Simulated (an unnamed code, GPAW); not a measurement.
# Geometry or basis: what sets the conductance of BN in line between two Ir chains, part 2 of 4

Aim: the conductance of BN in line between two Ir chains after relaxation, and whether geometry, basis or functional moves it most.

GPAW 26.7.0 and the unnamed code; unnamed-code plane waves; relaxation of the junction with the lead ends held; PAW set soft_1 (the session's first sound run).

So far. Step 2 (Relaxing the atoms): The relaxation lowered the energy of the cell by 1.61 eV.

## 3. Plane waves, PBE

A plane-wave run comes first: its basis does not favour the atoms, so it serves as the reference for the orbital bases.

This step: unnamed-code plane waves; Landauer transmission by layers, zero bias; PAW set soft_1 (unnamed code).

The input, input.yaml:

```yaml
crystal:
  lattice:
    - [9.0, 0.0, 0.0]
    - [0.0, 9.0, 0.0]
    - [0.0, 0.0, 39.425]
  atoms:
    - { symbol: Ir, position: [0.5, 0.5, 0.0291693088] }
    - { symbol: Ir, position: [0.5, 0.5, 0.0875079264] }
    - { symbol: Ir, position: [0.5, 0.5, 0.1458465441] }
    - { symbol: Ir, position: [0.5, 0.5, 0.2041851617] }
    - { symbol: Ir, position: [0.5, 0.5, 0.2625237793] }
    - { symbol: Ir, position: [0.5, 0.5, 0.320862397] }
    - { symbol: Ir, position: [0.4995728125, 0.4381660642, 0.3794766481] }
    - { symbol: Ir, position: [0.502729819, 0.5612611677, 0.4333394465] }
    - { symbol: B, position: [0.5013777096, 0.507813857, 0.4836298764] }
    - { symbol: "N", position: [0.5011097859, 0.4982156772, 0.5181707391] }
    - { symbol: Ir, position: [0.4988652483, 0.4807038594, 0.5654536611] }
    - { symbol: Ir, position: [0.5097215507, 0.5815576302, 0.6194543338] }
    - { symbol: Ir, position: [0.5, 0.5, 0.679137603] }
    - { symbol: Ir, position: [0.5, 0.5, 0.7374762207] }
    - { symbol: Ir, position: [0.5, 0.5, 0.7958148383] }
    - { symbol: Ir, position: [0.5, 0.5, 0.8541534559] }
    - { symbol: Ir, position: [0.5, 0.5, 0.9124920736] }
    - { symbol: Ir, position: [0.5, 0.5, 0.9708306912] }
kpoints:
  mp_grid: { grid: [1, 1, 2] }
hamiltonian:
  xc: pbe
  pseudopotentials: { kind: paw, paw: { folder: soft_1 } }
scf:
  occupations: { method: fermi_dirac, width: 0.1 }
output:
  transmission:
    leads: [[0, 1]]
    e_range: [-2, 2]
    de: 0.025
    kmesh: [1, 1]
    reduced_basis: true
  write_potential: true
  write_density: true
  volumetric_format: npy
```

The run is started by

```sh
$ dft run input.yaml --threads 4 --pin off --max-ram 8192MiB --backend cpu --events-out ev --progress --plain --runs-dir out
```

Numbers of over 12 decimals in the logs are rounded to 6 here.

The program printed:

```text
[...]
Crystal: 18 atoms, lattice volume = 3193.425 Å³
Basis set: ecut = 420 eV, 62359 PW (Γ)
Bands: 168, of which v1, the nominal top of the filled ones, is band 140 counted from 1 (139 counted from 0)
Symmetry: 1 space group operations
[...]
k-points: 2
[...]
SCF iter   1: F=—  HF=-191473.498743 eV  |F-HF|=—  |Δ(HF+E_count)|=         —  Δρ=2.55e-2  dr2=2.33e1  ethr=3.10e-3  ⟨swp⟩=6.5  Hψ=1264  notcnv=0  defer=1
[...]
SCF iter  13: F=-191468.279994 eV  HF=-191468.279994 eV  |F-HF|=5.81e-8  |Δ(HF+E_count)|=   4.70e-8  Δρ=1.03e-6  dr2=6.90e-8  ethr=3.57e-11  ⟨swp⟩=17.0  Hψ=974  notcnv=0
SCF 1 converged in 13 iterations: F = -191468.279994 eV  dr2 = 6.90e-8
[...]
transmission: 49 of 294 steps passed
transmission: 98 of 294 steps passed
[...]
transmission: 294 of 294 steps passed
WARN: The output density's exchange-correlation potential varies sharply where the density is thin. Do not read a vacuum level from v_tot or v_xc, or from such a field of the output density. On a cell that repeats whose density bears no net charge and no dipole along the vacuum's axis use v_es (v_loc + v_h of the components); under efield.dipole_correction with no amplitude use v_es + v_field, which holds any externa [...]
SCF converged after 13 iterations
Free energy (F): -191468.279994 eV
[...]
Internal energy: -191466.650791 eV  (E = F + TS)
E sigma→0 (E₀):  -191467.465392 eV
Entropy (-TS):   -1.629202 eV (-90.511 meV/atom)
Fermi energy:    -3.502625 eV
[...]
--- Band table (eV) ---
  k-point 0: bands = [... 136 lower, -3.6142, -3.5796, -3.5717, -3.5385, -3.4781, -3.4683, -3.4619, -3.4400, ... 24 higher]
  k-point 1: bands = [... 136 lower, -3.6249, -3.5774, -3.5561, -3.5472, -3.5361, -3.4677, -3.4653, -3.3864, ... 24 higher]
--- Transmission ---
  basis      : 717 plane waves across, 49 finite elements along
  points     : 1, standing for a mesh of 1 x 1
  filling    : by the input's occupations and mesh, since the crystals that have channels conduct as metals do. If one of these is a semiconductor, that mesh has misplaced its level
  energies   : 161 from -2.000000 to 2.000000 eV about the Fermi level, 0.025000 eV apart; the leads are filled to 0.000000 eV, and channels, transmission and decay are at 0.000000 eV
  crystal 0  : Ir1, at the sites [0, 1], period 2.3000 Å, over 27.60 Å; its Hamiltonian steps by up to 6.7 meV
    offset         : up to 0.0000 Å between an atom of the period and one for which it stands
    filled         : 11.0 meV over the level at which it is neutral
    channels       : 6.000000e0 a spin
    conductance    : 5.5120e14 S/m² at 300 K; may be off by some 0.0 % by where its bands' edges are placed, 1.3 % from the distance to neutral
  junction   : crystal 0 to crystal 0, 0.70 to 37.82 Å
    transmission   : 1.274890e0 a spin
    error estimate : 9.104622e-5 a spin from the reduction of the transverse basis, at the most 1.819340e-4 at -0.025000 eV
    conductance    : 1.2153e14 S/m² at 300 K (1.2125e14 on every other energy)
    error estimate : 0.2 % from the energy spacing and 0.0 % from band edges of the leads and from resonances (wavevectors taken as independent; lower de), 0.0 % from the reduction of the transverse basis, 0.8 % from the steps of its leads' Hamiltonians or their offsets (lay more layers), 0.1 % from the distance to neutral
    resistance     : 6.4144e-3 Ω µm² beyond half of each lead's own
```

The job ended after 3.7 min (4 threads of Arm Neoverse V1, shared host; peak memory 4.8 GiB; 11 min of CPU time).

The column dr2 measures how far the density is from self-consistency, as an energy; F and HF (Harris–Foulkes) agree once it is small.

This step gave:

```yaml
free_energy: -191468.2800 eV
lead_level: 0 eV from the Fermi level
transmission_at_the_fermi_level_one_spin: 1.275
open_channels_of_the_lead_at_the_fermi_level_one_spin: 6
step_of_the_potential_along_the_lead: 6.7 meV
offset_of_the_lead: 0 Å
filling_of_the_lead_less_its_bulk_value_in_size: 11 meV
conductance: 1.270 G₀
```

One spin. Table of transmission, zone mean by energy, zero at the Fermi level:

```
energy (eV)  transmission, zone mean
    -2.0000                    0.850
    -1.7500                    0.813
    -1.5000                    0.783
    -1.2500                    0.880
    -1.0000                    0.824
    -0.7500                    0.906
    -0.5500                     1.35
    -0.5000                     1.33
    -0.2500                     1.34
     0.0000                     1.27
     0.2500                     1.13
     0.5000                    0.991
     0.7500                    0.686
     1.0000                    0.211
     1.2500                   0.0622
     1.5000                   0.0282
     1.7500                   0.0315
     2.0000                   0.0261
```

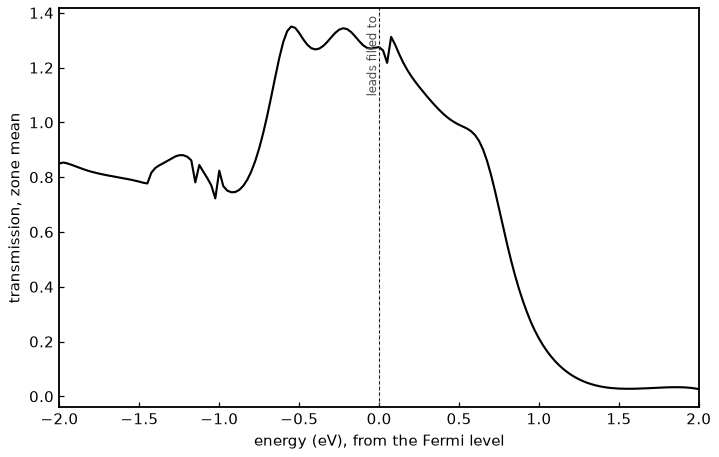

Transmission, zone mean against energy.

One spin. Table of open channels, zone mean by energy, zero at the Fermi level:

```
energy (eV)  open channels, zone mean
    -2.0000                         3
    -1.7500                         4
    -1.5000                         4
    -1.2500                         6
    -1.0000                         6
    -0.7500                         6
    -0.5000                         6
    -0.2500                         6
     0.0000                         6
     0.2500                         4
     0.5000                         4
     0.7500                         4
     1.0000                         3
     1.2500                         3
     1.5000                         3
     1.7500                         3
     2.0000                         3
```

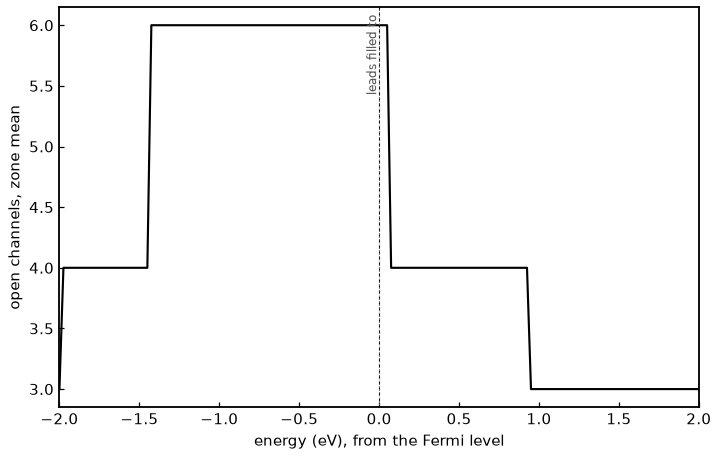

Open channels, zone mean, plotted against energy.

Crystal 0, spin -, k parallel (0, 0); distinct values, listed up to 1.5 1/Å. The Im kz of the slowest decaying states by energy, zero at the Fermi level:

```
energy (eV)  decay 1 (Å⁻¹)  decay 2 (Å⁻¹)  decay 3 (Å⁻¹)  decay 4 (Å⁻¹)
     -2.000         0.0365          0.548          0.549           1.33
     -1.500          0.182          0.183           1.28           1.28
     -1.000           1.23           1.23           1.29           1.41
     -0.500           1.18           1.18           1.24           1.36
      0.000           1.12           1.12           1.18           1.31
      0.500          0.414           1.06           1.06           1.13
      1.000          0.101          0.568          0.568           1.00
      1.500          0.284          0.665          0.938          0.938
      2.000          0.372          0.735          0.735          0.871
```

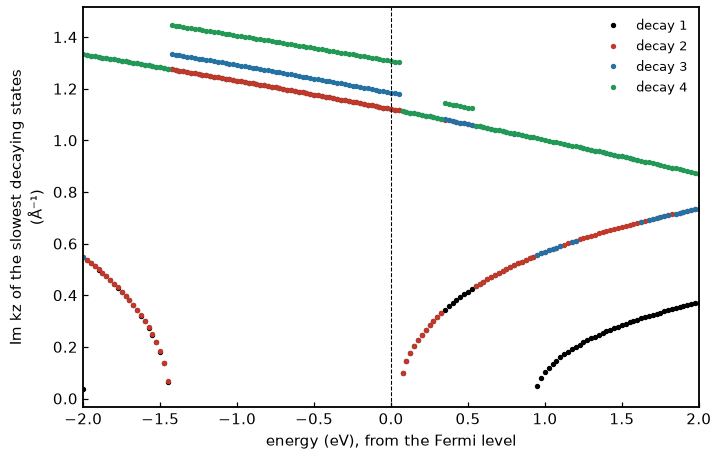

Im kz of the slowest decaying states against energy.

Crystal 0, spin -, k parallel (0, 0). Re kz of states that move upwards against energy, zero at the Fermi level:

```
energy (eV)  channel 1 (Å⁻¹)  channel 2 (Å⁻¹)  channel 3 (Å⁻¹)  channel 4 (Å⁻¹)  channel 5 (Å⁻¹)  channel 6 (Å⁻¹)
     -2.000           -0.679           -0.679            0.708                -                -                -
     -1.500           -0.600           -0.599            0.415            0.751                -                -
     -1.000           -0.524           -0.523            0.530            0.530            0.591            0.797
     -0.500           -0.451           -0.450            0.721            0.829            0.829            0.856
      0.000           -0.379           -0.378            0.806            0.952             1.21             1.22
      0.500           -0.307           -0.306            0.860             1.09                -                -
      1.000           -0.232           -0.231            0.903                -                -                -
      1.500           -0.152           -0.151            0.942                -                -                -
      2.000          -0.0470          -0.0455            0.980                -                -                -
```

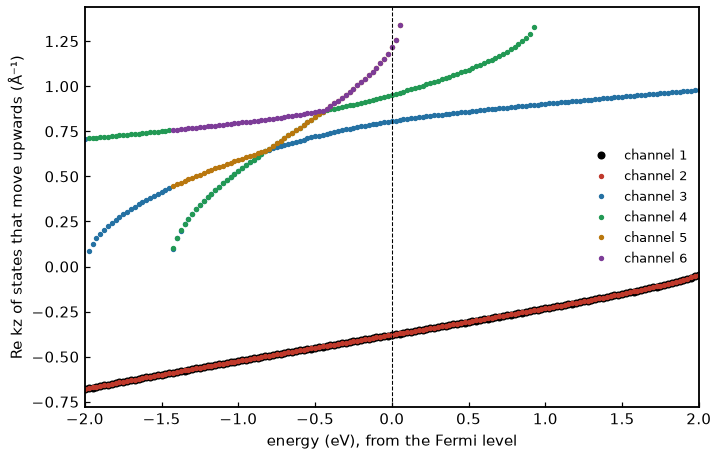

Re kz of states that move upwards, plotted against energy.

The electrostatic potential energy of an electron (with the applied field's), less the Fermi level, planar mean oscillates, so the rows of the table below give means over windows of 2.26 Å about each position, cut where the curve ends. Its first 14 maxima inside the range that stand out by 2 % of the span (Å: eV): 2.3: 5.28, 4.7: 5.27, 6.9: 5.27, 9.2: 5.27, 11.5: 5.25, 13.9: 5.21, 16.1: 4.95, 18.3: 5.32, 19.7: 5.32, 21.2: 5.43, 23.4: 5.06, 25.6: 5.19, 27.9: 5.26, 30.2: 5.28. Its first 14 minima: 1.2: 3.39, 3.5: 3.38, 5.7: 3.39, 8.0: 3.38, 10.4: 3.36, 12.7: 3.35, 15.0: 3.32, 17.1: 3.34, 19.1: 4.66, 20.4: 4.89, 22.3: 3.45, 24.4: 3.32, 26.7: 3.35, 29.1: 3.36.

The electrostatic potential energy of an electron (with the applied field's), less the Fermi level, planar mean by z; means over each step:

```
z (Å)  electrostatic potential energy of an electron (with the applied field's), less the Fermi level, planar mean (eV)
 1.13                                                                                                              4.31
 3.39                                                                                                              4.30
 5.65                                                                                                              4.31
 7.91                                                                                                              4.30
10.17                                                                                                              4.29
12.43                                                                                                              4.27
14.69                                                                                                              4.23
16.95                                                                                                              4.20
19.21                                                                                                              5.03
21.47                                                                                                              4.54
23.73                                                                                                              4.14
25.99                                                                                                              4.29
28.25                                                                                                              4.31
30.51                                                                                                              4.33
32.77                                                                                                              4.33
35.03                                                                                                              4.33
37.29                                                                                                              4.34
```

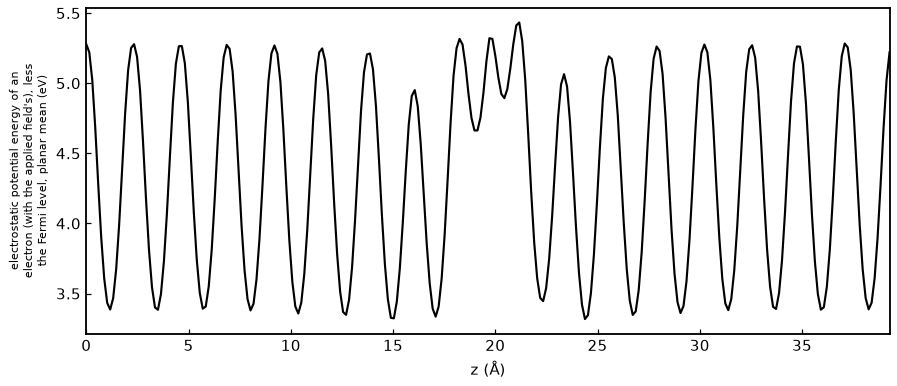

Electrostatic potential energy of an electron (with the applied field's), less the Fermi level, planar mean against z.

The valence density, planar mean oscillates, so the rows of the table below give means over windows of 2.34 Å about each position, cut where the curve ends. Its first 14 maxima inside the range that stand out by 2 % of the span (Å: e/Å³): 1.2: 0.181, 3.5: 0.179, 5.7: 0.179, 8.0: 0.181, 10.4: 0.181, 12.7: 0.179, 14.9: 0.179, 17.1: 0.180, 20.4: 0.0588, 22.3: 0.183, 24.4: 0.179, 26.7: 0.180, 29.1: 0.181, 31.4: 0.181. Its first 14 minima: 2.3: 0.0279, 4.5: 0.0282, 6.9: 0.0279, 9.2: 0.0278, 11.5: 0.0279, 13.9: 0.0273, 16.1: 0.0319, 19.1: 0.0191, 21.3: 0.0280, 23.4: 0.0330, 25.6: 0.0247, 27.9: 0.0281, 30.2: 0.0279, 32.6: 0.0278.

Valence density, planar mean against z; means over each step:

```
z (Å)  valence density, planar mean (e/Å³)
 1.17                               0.0902
 3.51                               0.0901
 5.85                               0.0902
 8.19                               0.0902
10.53                               0.0902
12.87                               0.0901
15.21                               0.0929
17.55                               0.0882
19.89                               0.0373
22.23                               0.0906
24.57                               0.0906
26.91                               0.0901
29.25                               0.0902
31.59                               0.0903
33.93                               0.0903
36.27                               0.0903
38.61                                0.106
```

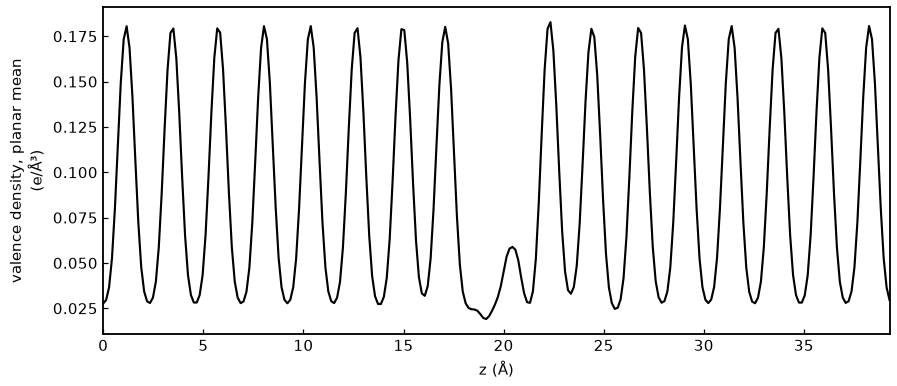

Valence density, planar mean, plotted against z.

T at the Fermi level is 1.27 of 6 open channels a spin, without spin-orbit coupling, which is large for these atoms.

(Part 2 of 4 ends here.)

[Logs are printed without paths, hosts, clocks, repeated set-up lines and the standing remarks that a program may print on its own settings, such as how far it seeks lower states.]

[Hosts, paths, dates, database ids (printed as entryN), source tags and the programs' standing remarks are cut or masked in the printed files.]
